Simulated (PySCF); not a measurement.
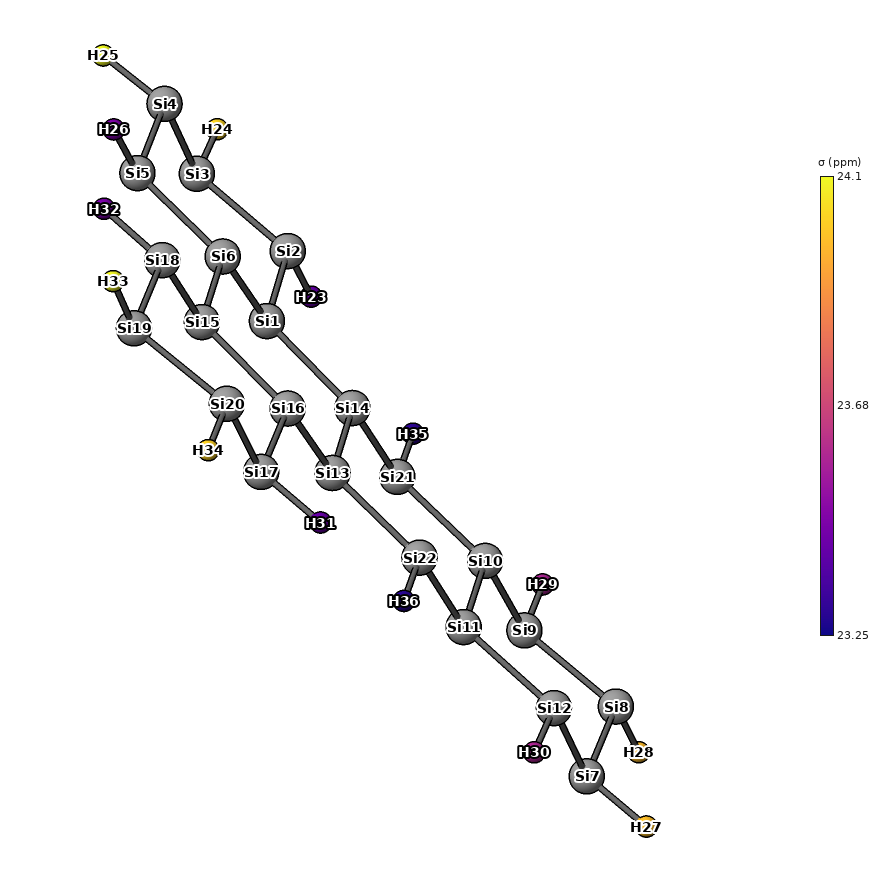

Atoms are coloured by their isotropic NMR shieldings (H only, the others grey). The geometry was computed by an optimisation with GFN1-xTB. No frequency run is at hand to confirm it as a minimum. Properties computed with GIAO KT3/pcSseg-1 NMR shielding, non-relativistic, gas phase (PySCF 2.14.0).

Give the isotropic NMR shieldings of the H atoms atom by atom.

```
atom  σ (ppm)
 H23    23.41
 H24    24.03
 H25    24.10
 H26    23.47
 H27    23.98
 H28    23.98
 H29    23.58
 H30    23.58
 H31    23.41
 H32    23.46
 H33    24.09
 H34    24.02
 H35    23.30
 H36    23.29
```

The geometry is semi-empirical. Around Si such bond lengths and angles can be off by a tenth of an ångström or more and by several degrees, and values that hang on the shape move with them.

Run time: the KT3/pcSseg-1 NMR shielding run behind this (36 atoms in its input) needed 29 s (wall time) on 2 threads of Arm Neoverse V1, with a peak memory of 1.1 GiB. The host was shared, so the time is rough.
